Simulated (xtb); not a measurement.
# One shape, several levels: C2HBrFNO (SMILES N#CC(O)(F)Br)

Wanted: a comparison of 3 runs (GFN2-xTB, GFN0-xTB, GFN1-xTB) of C2HBrFNO. 

The results are computed with xtb 6.7.1.

4 further runs of the same task are left out: 1 that didn't finish, 3 set aside as unsound or not needed.

### 1 The molecule

The species is C2HBrFNO (7 atoms), meant as a singlet with charge 0. SMILES: `N#CC(O)(F)Br`. The shape was relaxed beforehand at GFN2-xTB. This is one conformer, not always the lowest.

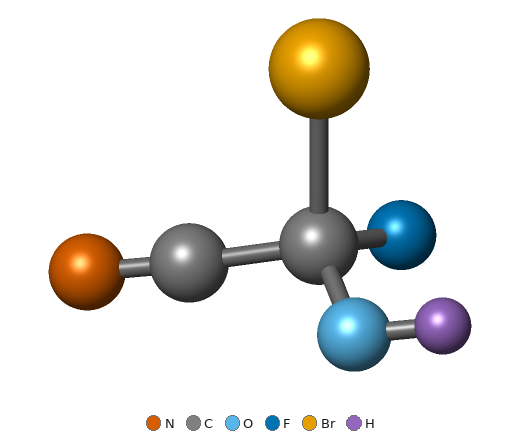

The structure, seen from a chosen angle (nitrogen orange, carbon grey, oxygen blue, fluorine blue, bromine amber, hydrogen purple).

### 2 A single-point energy at GFN2-xTB (run 1)

Contents of xtb.inp:

```
$chrg 0
$spin 0
$end
```

Contents of start.xyz:

```xyz
7
start
N     -1.80842    -1.64803    -0.11205
C     -0.97100    -0.87489    -0.12522
C      0.06234     0.15147    -0.10591
O      1.28348    -0.35351     0.07013
F     -0.01104     0.93719    -1.21560
Br    -0.46521     1.39205     1.43260
H      1.97115     0.32772     0.01025
```

Started as:

```
$ xtb start.xyz --input xtb.inp --gfn 2 --cma --norestart --scc | tee start.out
```

The program printed:

```text
* xtb version 6.7.1
[...]
          :  # basis functions                  31          :
[...]
          :  # electrons                        34          :
[...]
          :  Hamiltonian                  GFN2-xTB          :
[...]
          :  net charge                          0          :
          :  unpaired electrons                  0          :
[...]
   *** convergence criteria satisfied after 14 iterations ***
[...]
         ::                     SUMMARY                     ::
         :::::::::::::::::::::::::::::::::::::::::::::::::::::
         :: total energy             -20.534673178125 Eh    ::
         :: gradient norm              0.000680152331 Eh/a0 ::
         :: HOMO-LUMO gap              3.827279249143 eV    ::
         ::.................................................::
         :: SCC energy               -20.702037135481 Eh    ::
         :: -> isotropic ES            0.044343727947 Eh    ::
         :: -> anisotropic ES          0.004605237897 Eh    ::
         :: -> anisotropic XC          0.010652317233 Eh    ::
         :: -> dispersion             -0.004641680598 Eh    ::
         :: repulsion energy           0.167363957357 Eh    ::
         :: add. restraining           0.000000000000 Eh    ::
         :: total charge              -0.000000000000 e     ::
         :::::::::::::::::::::::::::::::::::::::::::::::::::::
[...]
        17        2.0000           -0.4467901             -12.1578 (HOMO)
        18                         -0.3061402              -8.3305 (LUMO)
[...]
          | TOTAL ENERGY              -20.534673178125 Eh   |
          | GRADIENT NORM               0.000680152331 Eh/α |
          | HOMO-LUMO GAP               3.827279249143 eV   |
           -------------------------------------------------
[...]
```

Standard error:

```text
normal termination of xtb
```

Wall time 0.029 s (1 thread of Intel Xeon Platinum 8488C (Sapphire Rapids), shared host).

### 3 Energy and forces at GFN0-xTB (run 2)

Contents of coord:

```
$coord
     -3.417418518296     -3.114325345167     -0.211743812264  n
     -1.834924067012     -1.653302489174     -0.236631505326  c
      0.117805526609      0.286236816097     -0.200140893859  c
      2.425425686435     -0.668037082316      0.132526493120  o
     -0.020862576416      1.771032426738     -2.297151077095  f
     -0.879119490437      2.630593251785      2.707221646139  br
      3.724933650556      0.619301045562      0.019369692777  h
$end
```

Started as:

```
$ xtb coord --grad --gfn 0 --parallel 1 > run.log 2> xtb.err
```

The program printed:

```text
* xtb version 6.7.1
[...]
          :  # basis functions                  32          :
[...]
          :  # electrons                        34          :
[...]
 Zeroth order Hamiltonian       ...        0 min,  0.000 sec ( 12.891%)
[...]
         ::                     SUMMARY                     ::
         :::::::::::::::::::::::::::::::::::::::::::::::::::::
         :: total energy             -18.462965099019 Eh    ::
         :: gradient norm              0.041588639986 Eh/a0 ::
         :: HOMO-LUMO gap              3.749847825530 eV    ::
         ::.................................................::
         :: H0 energy                -18.495215050702 Eh    ::
         :: repulsion energy           0.161660424133 Eh    ::
         :: electrostat energy        -0.094543106755 Eh    ::
         :: -> Gsolv                   0.000000000000 Eh    ::
         ::    -> Gsasa                0.000000000000 Eh    ::
         ::    -> Gshift               0.000000000000 Eh    ::
         :: dispersion energy         -0.002022398636 Eh    ::
         :: short-range corr.         -0.032844967059 Eh    ::
         :: add. restraining           0.000000000000 Eh    ::
         :: total charge               0.000000000000 e     ::
         :::::::::::::::::::::::::::::::::::::::::::::::::::::
[...]
        17        2.0000           -0.4148094             -11.2875 (HOMO)
        18                         -0.2770050              -7.5377 (LUMO)
[...]
          | TOTAL ENERGY              -18.462965099019 Eh   |
          | GRADIENT NORM               0.041588639986 Eh/α |
          | HOMO-LUMO GAP               3.749847825530 eV   |
           -------------------------------------------------
[...]
```

Standard error:

```text
normal termination of xtb
```

Wall time 0.03 s (1 thread of Intel Xeon Platinum 8488C (Sapphire Rapids), shared host).

### 4 Energy and forces at GFN1-xTB (run 3)

Contents of geom.xyz:

```xyz
7
start
N     -1.80842    -1.64803    -0.11205
C     -0.97100    -0.87489    -0.12522
C      0.06234     0.15147    -0.10591
O      1.28348    -0.35351     0.07013
F     -0.01104     0.93719    -1.21560
Br    -0.46521     1.39205     1.43260
H      1.97115     0.32772     0.01025
```

Started as:

```
$ xtb geom.xyz --grad --json --gfn 1 > run.log 2> xtb.err
```

The program printed:

```text
* xtb version 6.7.1
[...]
          :  # basis functions                  32          :
[...]
          :  # electrons                        34          :
[...]
          :  Hamiltonian                  GFN1-xTB          :
[...]
          :  net charge                          0          :
          :  unpaired electrons                  0          :
[...]
   *** convergence criteria satisfied after 12 iterations ***
[...]
         ::                     SUMMARY                     ::
         :::::::::::::::::::::::::::::::::::::::::::::::::::::
         :: total energy             -21.636281068440 Eh    ::
         :: gradient norm              0.038546581813 Eh/a0 ::
         :: HOMO-LUMO gap              4.256521494118 eV    ::
         ::.................................................::
         :: SCC energy               -21.799798768069 Eh    ::
         :: -> electrostatic           0.072286921849 Eh    ::
         :: repulsion energy           0.165968142115 Eh    ::
         :: dispersion energy         -0.002450434632 Eh    ::
         :: halogen bond corr.        -0.000000007855 Eh    ::
         :: add. restraining           0.000000000000 Eh    ::
         :: total charge              -0.000000000000 e     ::
         :::::::::::::::::::::::::::::::::::::::::::::::::::::
[...]
        17        2.0000           -0.4603734             -12.5274 (HOMO)
        18                         -0.3039491              -8.2709 (LUMO)
[...]
          | TOTAL ENERGY              -21.636281068440 Eh   |
          | GRADIENT NORM               0.038546581813 Eh/α |
          | HOMO-LUMO GAP               4.256521494118 eV   |
           -------------------------------------------------
[...]
```

Standard error:

```text
normal termination of xtb
```

Wall time 0.029 s (1 thread of Intel Xeon Platinum 8488C (Sapphire Rapids), shared host).

### 5 Overview of the runs

| run | level | task | energy (Eh) | dipole moment (D) | HOMO energy (eV) | LUMO energy (eV) | wall time |
| --- | --- | --- | --- | --- | --- | --- | --- |
| 1 | GFN2-xTB | energy | -20.534673 | 3.17 | -12.16 | -8.33 | 0.029 s |
| 2 | GFN0-xTB | gradient | -18.462965 | 5.53 | -11.29 | -7.54 | 0.03 s |
| 3 | GFN1-xTB | gradient | -21.636281 | 3.77 | -12.53 | -8.27 | 0.029 s |

### 6 Results

| quantity | value |
| --- | --- |
| run 3: total energy | -21.63628 Eh |
| run 3: dipole moment | 3.77 D |
| run 3: HOMO energy | -12.53 eV |
| run 3: LUMO energy | -8.27 eV |
| run 3: HOMO–LUMO gap | 4.26 eV |
| run 3: dispersion energy | -6.43 kJ/mol |
| run 3: largest force on an atom | 1.214 eV/Å |

The dipole moment (its size) runs from 3.17 D (GFN2-xTB) to 5.53 D (GFN0-xTB). The HOMO–LUMO gap runs from 3.75 eV (GFN0-xTB) to 4.26 eV (GFN1-xTB). Force-field and semi-empirical energies have zeros of their own, so their totals don't compare. All runs together took 0.088 s, the longest 0.03 s.
